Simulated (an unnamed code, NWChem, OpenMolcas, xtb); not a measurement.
Redistribution: C2H4FI + C3H5F → CHF2I + C4H8

Species: C2H4FI `CC(F)I`, singlet; C3H5F `C=CCF`, singlet; CHF2I (difluoroiodomethane) `FC(F)I`, singlet; C4H8 (1-butene) `C=CCC`, singlet. The partners trade CH3 for F; both sit on C, so the bond types are kept.

Shapes, held fixed at every level: PBE0-D4/def2-TZVP. Flexible molecules stand in one conformer, not always the lowest. Programs: unnamed code, NWChem 7.3.0, OpenMolcas 26.06, xtb 6.7.1. A level may come from different programs for different species; with the same settings they agree closely. Electronic energies: no zero-point or thermal term.

| level | kind | ΔE (kJ/mol) | less CCSD(T)/def2-TZVPP |
| --- | --- | --- | --- |
| GFN2-xTB | semi-empirical | +11.7 | +17.4 |
| HF/def2-TZVPP | Hartree–Fock | -1.2 | +4.5 |
| r2SCAN-D4/def2-TZVPP | meta-GGA | -10.8 | -5.1 |
| PBE0/def2-SVP | global hybrid | -15.3 | -9.6 |
| B2PLYP/def2-TZVPP | double hybrid | -5.3 | +0.4 |
| MP2/def2-TZVPP | perturbation theory | -6.5 | -0.8 |
| CCSD/def2-TZVPP | coupled cluster or CI | -4.9 | +0.8 |
| CCSD(T)/def2-TZVPP | coupled cluster or CI | -5.7 | 0.0 |

The highest level, CCSD(T)/def2-TZVPP, gives ΔE = -5.7 kJ/mol; the levels span -15.3 to +11.7. They disagree on the sign: 1 of 8 are positive. The column of differences is taken from that level and isn't an error. No measured value is set beside it here. For atoms past krypton def2 sets carry core potentials with scalar relativity. Outer-core shells of I are correlated, in sets that cover them unevenly.

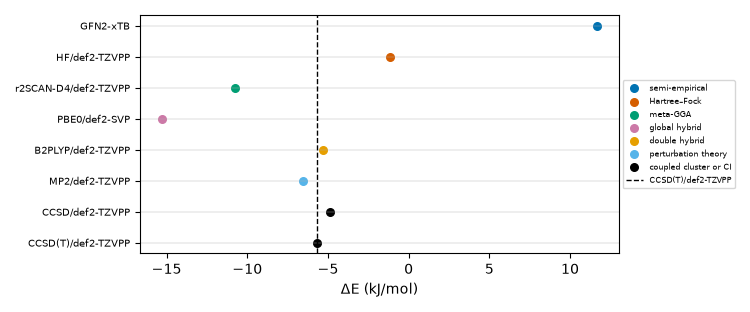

The values of the table, level by level.

Timing: PBE0-D4/def2-TZVP vibrational analysis in the unnamed code (3 runs, 5 to 12 atoms), 48 s to 2.4 min each on 2 threads. Some hosts were shared, so the times are rough. The unnamed code was a development build.
